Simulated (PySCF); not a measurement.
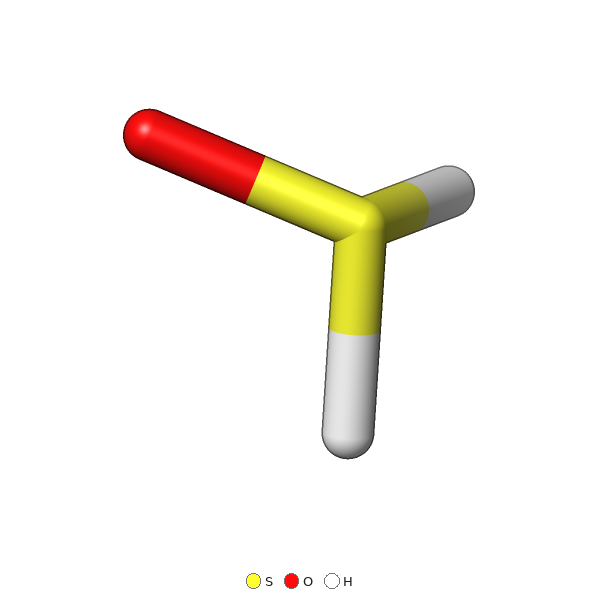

The geometry was computed by an optimisation with PBE0/def2-TZVP. Level of theory: RKS-based PBE0, S def2-TZVP, O def2-TZVP, H def2-TZVP; non-relativistic; density fitting (PySCF 2.14.0).

Give the HOMO energy (Kohn–Sham orbital) at this level.

−7.40 eV.

What is the mean static polarisability?

23.2 bohr³.

What is the LUMO energy (Kohn–Sham orbital)?

0.03 eV.

Give the dipole moment at this level.

3.33 D.

The PySCF run behind this (4 atoms in its input) took 8.6 s (wall time) on 4 threads (processor not recorded).
